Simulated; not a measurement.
# C on a two-dimensional sheet of SnO of the antiPbO type: a line through a two-coordinate scan, part 2 of 2

Aim: follow the energy of C on a two-dimensional sheet of SnO of the antiPbO type (4 atoms of substrate and one adsorbate in a 1 × 1 cell) along one coordinate, height of C5 above the plane of O3, with the other held at position of C5 along the diagonal of the surface cell, from above O3 = 3.34 Å.

DFT PBE+D3(BJ), scalar-relativistic, plane waves, PAW. The steps go on from the part before.

## Step 11: Point (3.34 Å, 2.47 Å)

input.yaml

```yaml
crystal:
  lattice:
    - [4.7229721006, 0.0, 0.0]
    - [0.0, 4.7229721006, 0.0]
    - [0.0, 0.0, 17.7274999981]
  atoms:
    - { symbol: Sn, position: [0.0, 0.0, 0.2461571005] }
    - { symbol: Sn, position: [0.5, 0.5, 0.2461571005] }
    - { symbol: O, position: [0.0, 0.5, 0.2666760682] }
    - { symbol: O, position: [0.5, 0.0, 0.2256381329] }
    - { symbol: C, position: [0.5, 1.0, 0.4060076152], spin: 2.0 }
basis:
  ecutwfc: 420
kpoints:
  mp_grid: { grid: [6, 6, 1] }
hamiltonian:
  xc: pbe
  pseudopotentials: { kind: paw, paw: { folder: soft_1 } }
  dispersion: d3bj
scf:
  occupations: { method: gaussian, width: 0.05 }
output:
  forces: true
  eigenvalues: true
  populations: true
magnetization:
  spin_polarized: true
efield:
  axis: 3
  dipole_correction: true
  ramp_width: 0.04
```

On the command line:

```
$ dft run input.yaml --threads 1 --pin off --max-ram 3072MiB --backend cpu --events-out ev --progress --plain --runs-dir out
```

The log of the run (excerpt; [...] marks lines left out):

```text
Warning: RAYON_NUM_THREADS=1 ignored (pool sized by the plan → 1); use --threads N
[...]
Pseudopotentials: kind: paw
Pseudopotential: Sn, paw, valence charge 14, recommended cutoff 420 eV (normal), <dir>
Pseudopotential: O, paw, valence charge 6, recommended cutoff 420 eV (normal), <dir>
Pseudopotential: C, paw, valence charge 4, recommended cutoff 420 eV (normal), <dir>
Functional definition: PBE
[...]
Crystal: 5 atoms, lattice volume = 395.438 Å³
Basis set: ecut = 420 eV, 7707 PW (Γ), exchange–correlation on 64×64×240 points (8 copies of the dense FFT grid, shifted against one another)
Bands: 28, of which v1, the nominal top of the filled ones, is band 22 counted from 1 (21 counted from 0)
Symmetry: 8 space group operations
k-points: 10 of 36
[...]
Starting moments: Σ|m| = 2 μB on 1 of 5 sites
[...]
Free energy (F): -13425.029318 eV
[...]
E sigma→0 (E₀):  -13425.022902 eV
Entropy (-TS):   -0.012832 eV (-2.566 meV/atom)
Fermi energy:    -2.128669 eV
Dipole field:    D = -0.112323 V/Å  (p = -0.245463 e·Å, saw-weighted, corrected)
Work function:   Φ+ = 5.8637 eV   Φ− = 3.8725 eV
Levels:          The Fermi level and band energies are counted from a zero that moves with the ramp; work functions are not
[...]
--- Forces (eV/Å), atoms counted from 1 ---
  atom   1  Sn     0.00000000     0.00000000     0.58014094
  atom   2  Sn     0.00000000     0.00000000     0.58014094
  atom   3  O      0.00000000     0.00000000    -0.43236253
  atom   4  O      0.00000000     0.00000000     0.01798117
  atom   5  C     -0.00000000     0.00000000    -0.74595138
[...]
--- Band table (eV; the first three rows and the last of 20) ---
[...]
--- Löwdin populations: 5 sites ---
  site symbol       q [e]    m [muB]
     0     Sn     13.0700     0.0450
     1     Sn     13.0700     0.0450
     2      O      6.7529     0.0040
     3      O      6.7566    -0.0219
     4      C      4.1791     2.1397
  spilling = 0.003894 (of n_electrons = 44.000000)
```

It took 43 s on 1 thread of Arm Neoverse V1, shared host; peak memory 0.55 GiB.

Read from this run: work function 5.86 eV (top face), 3.87 eV (bottom face); dipole along +c -0.245 e·Å per cell.

## Step 12: The run at (3.34 Å, 3.17 Å)

Edit input.yaml of step 11 so:

```diff
@@ -10,3 +10,3 @@
     - { symbol: O, position: [0.5, 0.0, 0.2256381329] }
-    - { symbol: C, position: [0.5, 1.0, 0.4060076152], spin: 2.0 }
+    - { symbol: C, position: [0.5, 1.0, 0.4454942885], spin: 2.0 }
 basis:
```

On the command line:

```
$ dft run input.yaml --threads 1 --pin off --max-ram 3072MiB --backend cpu --events-out ev --progress --plain --runs-dir out
```

The log of the run (excerpt; [...] marks lines left out):

```text
[...]
this state was not tested for a lower state beside it, because the mixer in use, unlike msr1, does not test its closes by its own steps (another_mixer; see scf.mixing.algorithm and scf.lower_state_search)
SCF converged after 20 iterations
Magnetization: 2.1268 μB (23.0634 up, 20.9366 down)
Absolute magnetization: 2.2625 μB (∫|ρ↑−ρ↓|, with the PAW one-centre terms)
Spin contamination: 0.1124 ħ² per cell (⟨S²⟩ above its minimum at these occupations)
Per-site moments (μB) at R_I (Å): [(-0.005367708212985991, 0.9856014371679027), (-0.005367708212985987, 0.9856014371679027), (-0.014843904514504831, 0.9856014372792288), (-0.01832207921949888, 0.9856014371679027), (1.9828404793492131, 1.6077187491672753)]
Free energy (F): -13424.730324 eV
[...]
E sigma→0 (E₀):  -13424.724862 eV
Entropy (-TS):   -0.010923 eV (-2.185 meV/atom)
Fermi energy:    -2.182582 eV
Dipole field:    D = -0.134740 V/Å  (p = -0.294451 e·Å, saw-weighted, corrected)
Work function:   Φ+ = 6.1795 eV   Φ− = 3.7909 eV
Levels:          The Fermi level and band energies are counted from a zero that moves with the ramp; work functions are not
[...]
--- Forces (eV/Å), atoms counted from 1 ---
  atom   1  Sn     0.00000000     0.00000000     0.30720393
  atom   2  Sn     0.00000000     0.00000000     0.30720393
  atom   3  O      0.00000000     0.00000000    -0.26601801
  atom   4  O     -0.00000000     0.00000000    -0.02540238
  atom   5  C     -0.00000000     0.00000000    -0.32301374
[...]
--- Band table (eV; the first three rows and the last of 20) ---
[...]
--- Löwdin populations: 5 sites ---
  site symbol       q [e]    m [muB]
     0     Sn     13.0719     0.0069
     1     Sn     13.0719     0.0069
     2      O      6.7618    -0.0157
     3      O      6.7713    -0.0187
     4      C      4.1501     2.1472
  spilling = 0.003930 (of n_electrons = 44.000000)
```

Wall time 30 s (1 thread of Arm Neoverse V1, shared host); peak memory 0.55 GiB.

From the log: work function 6.18 eV (top face), 3.79 eV (bottom face); dipole along +c -0.294 e·Å per cell.

## Step 13: Results

This closing draws on all 2 parts.

| height of C5 above the plane of O3 (Å) | step | energy (eV) | slope (eV per Å) | magnetic moment (μB per cell) | dipole moment (e·Å) |
| --- | --- | --- | --- | --- | --- |
| 0.25 | 3 | 4.75 | −44.3 | 0.00 | −0.07 |
| 0.58 | 4 | 0.00 | −0.9 | 1.22 | −0.16 |
| 0.91 | 5 | 0.46 | 2.0 | 1.87 | −0.22 |
| 1.24 | 6 | 1.12 | 1.9 | 1.78 | −0.20 |
| 1.57 | 7 | 1.78 | 1.9 | 1.69 | −0.17 |
| 1.97 | 10 | 2.32 | 1.0 | 2.11 | −0.20 |
| 2.47 | 11 | 2.75 | 0.7 | 2.22 | −0.25 |
| 3.17 | 12 | 3.05 | 0.3 | 2.13 | −0.29 |

Energies count from the lowest point of the line. Slopes come from the forces (and the stress, where the cell changes), not from differences of energies.

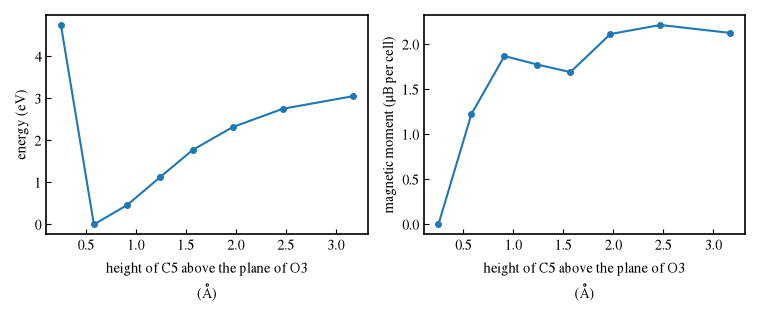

Energy and magnetic moment along the line.

```csv
run,outcome
"step 8, run with mp_grid.grid [6, 5, 2] (against step 7)","converged, 17 SCF cycles; not a sound result"
```

The lowest point computed on the line is at 0.58 Å. The highest point computed, at 0.25 Å, lies 4.75 eV above the lowest. This is one cut through a surface in two coordinates; it holds the lowest point sampled, which need not be a minimum. Between some neighbouring points the energy changes steeply, from close contacts of the rigid frames or a change of state; the map doesn't tell which. The host is rigid and the atom is kept to this plane, so wells and barriers of the map are not those of diffusion. The gap on the mesh closes on part of the grid. Where forces pass 15 eV/Å atoms stand far too close, the PAW spheres overlap strongly and those numbers are rough.
